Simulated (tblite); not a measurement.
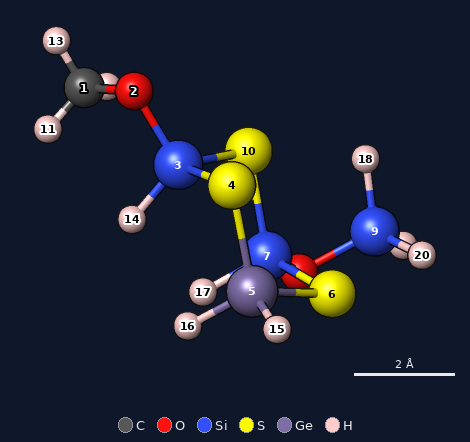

Figure 1. The starting structure (ball-and-stick view, seen at a tilt; atoms are numbered from 1 in the order of the input). Sticks mark near contacts. Bond lengths as drawn: C–H 1.10 to 1.12 Å, C–O 1.41 Å, Ge–H 1.54 to 1.55 Å, Ge–S 2.23 to 2.24 Å, H–Si 1.46 to 1.48 Å, O–Si 1.73 Å and S–Si 2.14 to 2.16 Å.

**Geometry relaxation, with input and output: CH10GeO2S3Si3**

The run: geometry relaxation of CH10GeO2S3Si3, SMILES CO[Si@@H]1[S][GeH2][S][Si@H](O[SiH3])S1. Method and program: GFN2-xTB geometry optimisation, gas phase (tblite 0.8.0).

### Input file
```
{"job": {"xc": "GFN2-xTB", "basis": "xTB", "kind": "relax"}, "charge": 0, "multiplicity": 1}
C      3.157700     1.914000    -0.812100
O      2.758700     0.799700    -1.575400
Si     1.577100    -0.091800    -0.674500
S      1.435200    -2.060400    -1.509400
Ge     0.331600    -2.860900     0.265100
S     -1.777000    -2.149500     0.216000
Si    -1.239200    -0.132100     0.771400
O     -2.606700     0.731700     1.377000
Si    -3.771200     0.827200     0.105500
S     -0.332400     0.906700    -0.874100
H      3.628900     1.614600     0.144200
H      2.286400     2.597400    -0.623300
H      3.896600     2.489100    -1.382600
H      1.972200    -0.165600     0.734400
H      0.327300    -4.398400     0.183300
H      1.025700    -2.438500     1.590400
H     -0.274400    -0.195300     1.886700
H     -3.238300     1.573400    -1.041100
H     -4.956200     1.556600     0.607600
H     -4.207200    -0.507300    -0.312600
```

The first line tells a small driver script what to run in tblite; the rest is the geometry in Å.

Run on 1 CPU thread, shared host.

Command:
```bash
OMP_NUM_THREADS=1 python <driver script> task.json out
```

### Log
```
step      E/eV     max force
  0    -884.68908    3.253
  1    -885.06121    2.161
  2    -885.22484    1.770
  3    -885.29950    0.686
  4    -885.38119    0.510
  5    -885.42699    0.567
  6    -885.47255    0.479
  7    -885.51132    0.403
  8    -885.53954    0.343
  9    -885.56223    0.328
 10    -885.58231    0.366
 11    -885.60627    0.448
 12    -885.64147    0.485
 13    -885.68249    0.495
 14    -885.71308    0.310
 15    -885.72791    0.335
 16    -885.73950    0.346
 17    -885.75406    0.324
 18    -885.76972    0.280
 19    -885.78585    0.315
 20    -885.80108    0.304
 21    -885.81567    0.255
 22    -885.82880    0.249
 23    -885.84039    0.286
 24    -885.85211    0.320
 25    -885.86604    0.324
 26    -885.88072    0.370
 27    -885.89353    0.265
 28    -885.90286    0.209
 29    -885.90911    0.168
 30    -885.91285    0.143
 31    -885.91548    0.110
 32    -885.91744    0.097
 33    -885.91927    0.086
 34    -885.92090    0.109
 35    -885.92240    0.094
 36    -885.92365    0.074
 37    -885.92460    0.056
 38    -885.92534    0.057
 39    -885.92602    0.058
 40    -885.92679    0.054
 41    -885.92767    0.059
 42    -885.92866    0.073
 43    -885.92980    0.074
 44    -885.93121    0.083
 45    -885.93294    0.088
 46    -885.93479    0.100
 47    -885.93645    0.090
 48    -885.93799    0.084
 49    -885.93959    0.088
 50    -885.94119    0.102
 51    -885.94258    0.121
 52    -885.94375    0.102
 53    -885.94488    0.071
 54    -885.94599    0.070
 55    -885.94688    0.062
 56    -885.94741    0.046
 57    -885.94778    0.042
 58    -885.94823    0.048
 59    -885.94896    0.057
 60    -885.94991    0.071
 61    -885.95081    0.068
 62    -885.95145    0.058
 63    -885.95189    0.048
 64    -885.95224    0.044
 65    -885.95258    0.036
 66    -885.95258    0.036
 67    -885.95273    0.032
 68    -885.95296    0.036
 69    -885.95305    0.037
 70    -885.95330    0.029
 71    -885.95345    0.025
 72    -885.95361    0.027
 73    -885.95373    0.026
 74    -885.95383    0.023
 75    -885.95391    0.024
 76    -885.95401    0.026
 77    -885.95414    0.032
 78    -885.95428    0.028
 79    -885.95442    0.032
 80    -885.95455    0.035
 81    -885.95470    0.035
 82    -885.95488    0.033
 83    -885.95504    0.028
 84    -885.95514    0.020
 85    -885.95521    0.019
 86    -885.95529    0.023
 87    -885.95537    0.030
 88    -885.95545    0.024
 89    -885.95549    0.014
 90    -885.95553    0.015
 91    -885.95556    0.014
 92    -885.95559    0.014
 93    -885.95561    0.011
 94    -885.95564    0.016
 95    -885.95567    0.018
 96    -885.95572    0.020
 97    -885.95578    0.024
 98    -885.95584    0.029
 99    -885.95591    0.031
100    -885.95597    0.024
101    -885.95602    0.017
102    -885.95606    0.017
103    -885.95611    0.025
104    -885.95617    0.027
105    -885.95623    0.021
106    -885.95628    0.014
107    -885.95631    0.014
108    -885.95634    0.019
109    -885.95638    0.021
110    -885.95644    0.020
111    -885.95649    0.015
112    -885.95653    0.014
113    -885.95656    0.011
114    -885.95658    0.009
115    -885.95659    0.007
116    -885.95660    0.007
117    -885.95660    0.007
118    -885.95661    0.011
119    -885.95663    0.014
120    -885.95664    0.011
121    -885.95665    0.008
122    -885.95667    0.009
123    -885.95668    0.008
124    -885.95669    0.009
125    -885.95671    0.012
126    -885.95672    0.014
127    -885.95674    0.011
128    -885.95677    0.013
129    -885.95680    0.010
130    -885.95682    0.012
131    -885.95684    0.012
132    -885.95685    0.011
133    -885.95688    0.012
134    -885.95690    0.009
135    -885.95692    0.012
136    -885.95693    0.011
137    -885.95694    0.007
138    -885.95695    0.004
```

### Trajectory as extended XYZ (Å, eV, eV/Å), 12 frames, from step=0 to step=138
```
20
Properties=species:S:1:pos:R:3:forces:R:3 step=0 energy=-884.68908
C     3.1577    1.9140   -0.8121   -0.0250   0.8340  -0.0820
O     2.7587    0.7997   -1.5754   -1.7520  -1.1490   2.0810
Si    1.5771   -0.0918   -0.6745    1.2280   0.9050  -1.6890
S     1.4352   -2.0604   -1.5094    0.1450   0.0790   0.3050
Ge    0.3316   -2.8609    0.2651    0.0510  -0.2490  -0.1610
S    -1.7770   -2.1495    0.2160    0.2060   0.1930   0.2200
Si   -1.2392   -0.1321    0.7714   -1.3380   0.9320   1.3170
O    -2.6067    0.7317    1.3770    1.0260  -1.4650  -2.7170
Si   -3.7712    0.8272    0.1055   -0.3370   0.4900   0.7170
S    -0.3324    0.9067   -0.8741    0.3040  -0.0700   0.3340
H     3.6289    1.6146    0.1442   -0.3510   0.1620  -0.4350
H     2.2864    2.5974   -0.6233    0.7040  -0.6040   0.0000
H     3.8966    2.4891   -1.3826   -0.1290  -0.2480  -0.0460
H     1.9722   -0.1656    0.7344    0.0240   0.0430  -0.1250
H     0.3273   -4.3984    0.1833   -0.0110   0.3190  -0.0020
H     1.0257   -2.4385    1.5904   -0.1230  -0.0870  -0.2180
H    -0.2744   -0.1953    1.8867   -0.4510   0.1580  -0.1150
H    -3.2383    1.5734   -1.0411    0.0960  -0.1100   0.2410
H    -4.9562    1.5566    0.6076    0.5560  -0.1840   0.2270
H    -4.2072   -0.5073   -0.3126    0.1780   0.0500   0.1490
20
Properties=species:S:1:pos:R:3:forces:R:3 step=12 energy=-885.64147
C     3.1643    1.9351   -0.8264    0.1170   0.1320  -0.1020
O     2.7198    0.7572   -1.4285   -0.1780  -0.4000   0.1860
Si    1.5997   -0.1083   -0.6638    0.0680   0.0690   0.1440
S     1.5668   -2.0771   -1.4933   -0.0490   0.0860   0.1180
Ge    0.3735   -2.8820    0.2032    0.0580   0.0030   0.0690
S    -1.7197   -2.1865    0.2855    0.1820   0.3630   0.0290
Si   -1.2336   -0.1399    0.8134   -0.1520  -0.0130  -0.2150
O    -2.6273    0.6110    1.0573    0.2520  -0.1450   0.0090
Si   -3.8812    0.8465    0.0126   -0.1630   0.0220  -0.0870
S    -0.2508    0.9634   -0.7690   -0.0190  -0.3510   0.3340
H     3.6563    1.7297    0.1210    0.0480  -0.0640   0.0810
H     2.3466    2.6264   -0.6481   -0.1870   0.0440  -0.0170
H     3.8664    2.3792   -1.5096    0.3270   0.2610  -0.2380
H     1.9551   -0.2128    0.7639   -0.0150  -0.0270  -0.1210
H     0.3212   -4.3895    0.1303    0.0600  -0.0230  -0.0600
H     1.0222   -2.4712    1.5374    0.0200  -0.0930  -0.1180
H    -0.4634   -0.0663    2.0454   -0.1310   0.0170  -0.0190
H    -3.3015    1.6349   -1.0879   -0.2620  -0.1570   0.1240
H    -4.8090    1.5795    0.8707    0.0730  -0.0520  -0.0610
H    -4.3104   -0.5188   -0.3376   -0.0490   0.3290  -0.0570
20
Properties=species:S:1:pos:R:3:forces:R:3 step=25 energy=-885.86604
C     3.2570    1.9584   -0.9254    0.0280   0.1050  -0.0370
O     2.8603    0.6558   -1.2606    0.2260   0.2320  -0.0120
Si    1.7244   -0.1364   -0.4678   -0.0320  -0.0110   0.0060
S     1.6719   -2.0177   -1.4355   -0.0140  -0.2770  -0.0090
Ge    0.4676   -2.9353    0.1865    0.0060  -0.0500  -0.0390
S    -1.6263   -2.2030    0.2691    0.1450  -0.0230   0.0740
Si   -1.2890   -0.1601    0.8480    0.0490  -0.0560   0.0090
O    -2.7280    0.5206    0.8847   -0.1150   0.0970  -0.0200
Si   -4.0737    0.9169    0.0210    0.1230  -0.0610  -0.0390
S    -0.1147    0.9232   -0.5829   -0.2050   0.1950   0.0690
H     3.7942    1.9552    0.0295   -0.0930  -0.0040  -0.1480
H     2.3838    2.6109   -0.8439    0.0670  -0.0620   0.0210
H     3.9133    2.3378   -1.7102   -0.0390  -0.1250   0.0250
H     2.0324   -0.3022    0.9415    0.1130  -0.0020   0.2470
H     0.4069   -4.4373   -0.0312   -0.0040   0.1090  -0.0150
H     1.1690   -2.6696    1.5265   -0.0720  -0.0340  -0.0440
H    -0.7314   -0.0101    2.1916   -0.0850  -0.0820  -0.1840
H    -3.6532    1.6899   -1.1388    0.0410   0.1670   0.0190
H    -4.8217    1.6432    1.0377   -0.0180  -0.0160  -0.0270
H    -4.6482   -0.3296   -0.4631   -0.1200  -0.1000   0.1050
20
Properties=species:S:1:pos:R:3:forces:R:3 step=37 energy=-885.92460
C     3.2995    1.9776   -0.9847    0.0090  -0.0030  -0.0200
O     2.9363    0.6380   -1.1591   -0.0160   0.0300   0.0170
Si    1.7887   -0.1327   -0.3533    0.0470   0.0040   0.0040
S     1.7510   -2.0045   -1.3726   -0.0060  -0.0040   0.0180
Ge    0.5179   -2.9725    0.1801    0.0070  -0.0020   0.0140
S    -1.5693   -2.2458    0.2860   -0.0200  -0.0070  -0.0460
Si   -1.3281   -0.1806    0.8225   -0.0270   0.0130  -0.0080
O    -2.7756    0.4808    0.7451   -0.0070   0.0060   0.0110
Si   -4.1627    0.9441    0.0004   -0.0330   0.0010  -0.0170
S    -0.0458    0.9736   -0.4514    0.0250  -0.0310   0.0190
H     3.8624    2.0945   -0.0572   -0.0390   0.0010   0.0070
H     2.4108    2.6079   -0.9518    0.0180   0.0210   0.0140
H     3.9278    2.2671   -1.8241    0.0030  -0.0080  -0.0520
H     2.1250   -0.3262    1.0588   -0.0080   0.0310  -0.0020
H     0.4304   -4.4475   -0.1306   -0.0040   0.0000  -0.0030
H     1.2046   -2.7955    1.5345   -0.0380  -0.0140   0.0100
H    -0.8888   -0.0545    2.2008    0.0100  -0.0240   0.0140
H    -3.7784    1.8069   -1.1132   -0.0080  -0.0300   0.0140
H    -4.8628    1.6564    1.0660    0.0450  -0.0190   0.0020
H    -4.8481   -0.2764   -0.4195    0.0440   0.0350   0.0020
20
Properties=species:S:1:pos:R:3:forces:R:3 step=50 energy=-885.94119
C     3.3082    2.0090   -1.0391    0.0070   0.0150  -0.0040
O     2.9216    0.6700   -1.1511    0.0880  -0.0340  -0.0380
Si    1.8311   -0.1120   -0.2833   -0.0170   0.0270  -0.0120
S     1.8055   -2.0061   -1.2656    0.0380   0.0220   0.0490
Ge    0.4777   -2.9855    0.2017   -0.0340  -0.0090  -0.0280
S    -1.6128   -2.2508    0.1412    0.0570  -0.0140  -0.0140
Si   -1.3415   -0.2261    0.7992   -0.0270   0.0050   0.0620
O    -2.7626    0.4921    0.7443   -0.0250  -0.0180  -0.0330
Si   -4.1553    0.9510    0.0070    0.0220   0.0230   0.0760
S    -0.0175    0.9684   -0.3780   -0.0070   0.0490  -0.0380
H     3.8791    2.1549   -0.1206   -0.0230   0.0170   0.0010
H     2.4316    2.6574   -1.0263    0.0000  -0.0010   0.0160
H     3.9349    2.2531   -1.8964   -0.0300  -0.0400  -0.0020
H     2.1934   -0.2447    1.1276   -0.0010  -0.0280  -0.0070
H     0.4142   -4.4501   -0.1634   -0.0060   0.0000   0.0110
H     1.0689   -2.8649    1.6091   -0.0500   0.0370  -0.0280
H    -0.9250   -0.2024    2.1904    0.0090  -0.0180   0.0230
H    -3.8005    1.8189   -1.1100    0.0190  -0.0080  -0.0010
H    -4.8238    1.6480    1.1008   -0.0100   0.0040  -0.0120
H    -4.8323   -0.2695   -0.4108   -0.0120  -0.0290  -0.0210
20
Properties=species:S:1:pos:R:3:forces:R:3 step=62 energy=-885.95145
C     3.3128    2.0241   -1.0802   -0.0130  -0.0170   0.0080
O     2.9456    0.6761   -1.1383    0.0150  -0.0520   0.0210
Si    1.8610   -0.0881   -0.2453    0.0050  -0.0030   0.0140
S     1.8964   -2.0149   -1.1622    0.0120   0.0040  -0.0120
Ge    0.4451   -2.9848    0.1884   -0.0230   0.0040   0.0060
S    -1.6209   -2.2260   -0.0016   -0.0130   0.0130  -0.0280
Si   -1.3391   -0.2535    0.7979   -0.0200  -0.0170  -0.0310
O    -2.7590    0.4699    0.7688    0.0040   0.0160   0.0060
Si   -4.1461    0.9463    0.0321    0.0020  -0.0130  -0.0220
S     0.0007    0.9773   -0.3320   -0.0300   0.0180  -0.0130
H     3.8891    2.2151   -0.1742   -0.0070   0.0040   0.0240
H     2.4255    2.6571   -1.0809    0.0070   0.0250  -0.0100
H     3.9292    2.2380   -1.9517   -0.0250   0.0050  -0.0250
H     2.2220   -0.1919    1.1674    0.0120  -0.0150   0.0100
H     0.3965   -4.4503   -0.1741    0.0130   0.0120   0.0080
H     0.8917   -2.8500    1.6428    0.0270   0.0100   0.0020
H    -0.9316   -0.3262    2.1905    0.0020   0.0120   0.0010
H    -3.7763    1.8139   -1.0831    0.0060  -0.0200   0.0320
H    -4.8225    1.6496    1.1173    0.0150  -0.0170  -0.0050
H    -4.8252   -0.2709   -0.4046    0.0090   0.0310   0.0150
20
Properties=species:S:1:pos:R:3:forces:R:3 step=75 energy=-885.95391
C     3.3057    2.0180   -1.0728   -0.0030  -0.0020  -0.0030
O     2.9483    0.6670   -1.1281   -0.0030   0.0010   0.0110
Si    1.8524   -0.0923   -0.2455   -0.0010  -0.0060   0.0060
S     1.8913   -2.0148   -1.1700   -0.0060  -0.0010  -0.0040
Ge    0.4393   -2.9748    0.1874    0.0160   0.0020  -0.0050
S    -1.6270   -2.2195   -0.0206    0.0000   0.0080   0.0000
Si   -1.3391   -0.2516    0.7869    0.0090  -0.0080  -0.0080
O    -2.7560    0.4772    0.7850    0.0050  -0.0090  -0.0020
Si   -4.1381    0.9433    0.0342    0.0040   0.0010   0.0040
S    -0.0068    0.9788   -0.3513    0.0220  -0.0100   0.0030
H     3.8812    2.2130   -0.1666    0.0010   0.0080  -0.0080
H     2.4170    2.6497   -1.0739   -0.0050  -0.0090   0.0000
H     3.9152    2.2340   -1.9487    0.0020   0.0070  -0.0010
H     2.2148   -0.2055    1.1671   -0.0200   0.0000   0.0010
H     0.4016   -4.4439   -0.1581   -0.0010  -0.0030   0.0050
H     0.9020   -2.8231    1.6361   -0.0090   0.0120   0.0000
H    -0.9188   -0.3203    2.1761    0.0050  -0.0060   0.0000
H    -3.7539    1.8063   -1.0764    0.0000   0.0090  -0.0090
H    -4.8186    1.6419    1.1169   -0.0130   0.0130   0.0160
H    -4.8156   -0.2725   -0.4012   -0.0030  -0.0070  -0.0050
20
Properties=species:S:1:pos:R:3:forces:R:3 step=87 energy=-885.95537
C     3.2992    2.0162   -1.0711   -0.0020   0.0010  -0.0020
O     2.9670    0.6582   -1.0977   -0.0110  -0.0040   0.0080
Si    1.8556   -0.1012   -0.2354   -0.0050  -0.0070  -0.0010
S     1.8907   -2.0148   -1.1799    0.0190   0.0050   0.0030
Ge    0.4440   -2.9698    0.1832   -0.0280  -0.0110   0.0000
S    -1.6238   -2.2198   -0.0435    0.0130   0.0030   0.0010
Si   -1.3328   -0.2557    0.7712   -0.0080  -0.0160   0.0010
O    -2.7490    0.4744    0.7779    0.0030   0.0010   0.0020
Si   -4.1352    0.9488    0.0403   -0.0020   0.0030  -0.0030
S     0.0032    0.9785   -0.3568    0.0110   0.0040  -0.0100
H     3.8791    2.2386   -0.1743    0.0030   0.0070  -0.0040
H     2.3990    2.6313   -1.0766   -0.0080  -0.0070   0.0050
H     3.8959    2.2267   -1.9571    0.0110   0.0080   0.0000
H     2.1867   -0.2262    1.1844    0.0030   0.0010  -0.0150
H     0.4091   -4.4453   -0.1375    0.0060   0.0070   0.0030
H     0.8980   -2.7889    1.6311   -0.0050   0.0000   0.0040
H    -0.9075   -0.3365    2.1584    0.0000   0.0000   0.0050
H    -3.7562    1.8168   -1.0688   -0.0010   0.0080   0.0000
H    -4.8127    1.6432    1.1291    0.0060   0.0000   0.0040
H    -4.8155   -0.2638   -0.4003   -0.0040  -0.0040  -0.0010
20
Properties=species:S:1:pos:R:3:forces:R:3 step=100 energy=-885.95597
C     3.2918    2.0186   -1.0701   -0.0020   0.0010  -0.0040
O     2.9769    0.6558   -1.0881   -0.0030   0.0070  -0.0010
Si    1.8608   -0.1086   -0.2364    0.0030   0.0000   0.0040
S     1.9096   -2.0277   -1.1683   -0.0040   0.0030   0.0080
Ge    0.4421   -2.9714    0.1837    0.0140   0.0060   0.0040
S    -1.6213   -2.2190   -0.0628   -0.0060  -0.0210  -0.0100
Si   -1.3303   -0.2605    0.7616    0.0100   0.0100  -0.0100
O    -2.7445    0.4727    0.7690    0.0040   0.0050   0.0020
Si   -4.1341    0.9561    0.0438    0.0060  -0.0060   0.0000
S     0.0084    0.9684   -0.3714   -0.0050   0.0010   0.0060
H     3.8729    2.2547   -0.1772   -0.0020  -0.0070  -0.0060
H     2.3836    2.6219   -1.0745   -0.0050  -0.0080   0.0010
H     3.8823    2.2326   -1.9597    0.0040   0.0040   0.0030
H     2.1842   -0.2323    1.1845    0.0020   0.0050   0.0040
H     0.4182   -4.4484   -0.1261   -0.0080  -0.0060   0.0000
H     0.8778   -2.7783    1.6362    0.0010  -0.0040  -0.0010
H    -0.9073   -0.3441    2.1496    0.0030   0.0000  -0.0030
H    -3.7602    1.8316   -1.0614   -0.0030   0.0050   0.0050
H    -4.7994    1.6426    1.1454   -0.0010  -0.0010  -0.0060
H    -4.8166   -0.2541   -0.4011   -0.0080   0.0060   0.0010
20
Properties=species:S:1:pos:R:3:forces:R:3 step=112 energy=-885.95653
C     3.2804    2.0199   -1.0712   -0.0010   0.0100  -0.0020
O     2.9823    0.6532   -1.0881    0.0030   0.0080   0.0080
Si    1.8700   -0.1118   -0.2312    0.0030   0.0020  -0.0010
S     1.9309   -2.0389   -1.1446   -0.0010  -0.0070  -0.0020
Ge    0.4441   -2.9776    0.1900    0.0030  -0.0020   0.0020
S    -1.6157   -2.2264   -0.0888   -0.0030   0.0000  -0.0020
Si   -1.3256   -0.2690    0.7405   -0.0040  -0.0060   0.0020
O    -2.7366    0.4697    0.7533   -0.0030  -0.0020   0.0010
Si   -4.1317    0.9655    0.0486   -0.0030   0.0020   0.0000
S     0.0161    0.9605   -0.3842    0.0050   0.0110  -0.0070
H     3.8605    2.2638   -0.1800    0.0020  -0.0100   0.0030
H     2.3644    2.6107   -1.0725   -0.0090   0.0020  -0.0010
H     3.8659    2.2443   -1.9612    0.0050  -0.0100  -0.0070
H     2.1901   -0.2214    1.1917   -0.0020   0.0050   0.0010
H     0.4191   -4.4564   -0.1138    0.0030   0.0020  -0.0010
H     0.8593   -2.7796    1.6476    0.0020  -0.0030   0.0010
H    -0.9008   -0.3570    2.1275    0.0020  -0.0040   0.0080
H    -3.7654    1.8556   -1.0472   -0.0010   0.0010  -0.0010
H    -4.7872    1.6416    1.1622    0.0010   0.0010   0.0030
H    -4.8254   -0.2360   -0.4016   -0.0030   0.0010  -0.0050
20
Properties=species:S:1:pos:R:3:forces:R:3 step=125 energy=-885.95671
C     3.2787    2.0205   -1.0731   -0.0020   0.0030  -0.0030
O     2.9834    0.6532   -1.0846    0.0050   0.0010   0.0030
Si    1.8701   -0.1109   -0.2285   -0.0010   0.0040   0.0000
S     1.9370   -2.0411   -1.1359    0.0040   0.0040   0.0010
Ge    0.4465   -2.9805    0.1934   -0.0040  -0.0010  -0.0030
S    -1.6121   -2.2291   -0.0970    0.0030  -0.0010   0.0040
Si   -1.3250   -0.2727    0.7363    0.0010   0.0010  -0.0010
O    -2.7376    0.4632    0.7494    0.0000  -0.0030  -0.0030
Si   -4.1321    0.9693    0.0504    0.0000   0.0020   0.0000
S     0.0158    0.9601   -0.3883   -0.0080  -0.0070   0.0060
H     3.8585    2.2681   -0.1827    0.0020  -0.0050  -0.0040
H     2.3610    2.6089   -1.0763   -0.0040   0.0040  -0.0020
H     3.8632    2.2412   -1.9648    0.0040  -0.0020   0.0000
H     2.1866   -0.2115    1.1958   -0.0010  -0.0030   0.0030
H     0.4241   -4.4586   -0.1133    0.0010  -0.0020  -0.0010
H     0.8564   -2.7859    1.6529    0.0000   0.0010   0.0010
H    -0.8990   -0.3651    2.1234   -0.0040   0.0030  -0.0070
H    -3.7678    1.8646   -1.0416    0.0060   0.0040   0.0000
H    -4.7801    1.6415    1.1707   -0.0030   0.0000   0.0030
H    -4.8328   -0.2245   -0.4096    0.0000  -0.0020   0.0030
20
Properties=species:S:1:pos:R:3:forces:R:3 step=138 energy=-885.95695
C     3.2783    2.0225   -1.0795    0.0000   0.0000  -0.0010
O     2.9832    0.6552   -1.0754    0.0010   0.0010   0.0000
Si    1.8680   -0.1065   -0.2198    0.0030   0.0000   0.0010
S     1.9525   -2.0406   -1.1177   -0.0020   0.0020   0.0000
Ge    0.4527   -2.9866    0.1963    0.0020  -0.0010   0.0020
S    -1.6065   -2.2419   -0.1052   -0.0010   0.0020   0.0000
Si   -1.3282   -0.2844    0.7278   -0.0030  -0.0010   0.0010
O    -2.7433    0.4459    0.7404   -0.0020   0.0010   0.0020
Si   -4.1332    0.9785    0.0534   -0.0010   0.0000   0.0000
S     0.0089    0.9537   -0.3944    0.0010  -0.0030  -0.0020
H     3.8586    2.2791   -0.1920   -0.0010   0.0010  -0.0010
H     2.3610    2.6116   -1.0903    0.0000  -0.0010   0.0010
H     3.8637    2.2323   -1.9735    0.0020   0.0000   0.0010
H     2.1749   -0.1995    1.2072    0.0020   0.0000  -0.0020
H     0.4379   -4.4634   -0.1163    0.0000  -0.0030   0.0010
H     0.8503   -2.7963    1.6599    0.0000   0.0010  -0.0010
H    -0.9048   -0.3732    2.1155    0.0020  -0.0020   0.0010
H    -3.7599    1.8868   -1.0251    0.0010   0.0000   0.0030
H    -4.7726    1.6399    1.1855   -0.0010   0.0010  -0.0020
H    -4.8465   -0.2026   -0.4201    0.0000   0.0020  -0.0020
```

### Summary

- outcome: converged
- total energy: −885.9569 eV
- wall time: 3.7 s
- peak memory: 0.23 GiB

Hardware used: one thread of Intel Xeon Platinum 8488C. The machine was shared with other jobs.
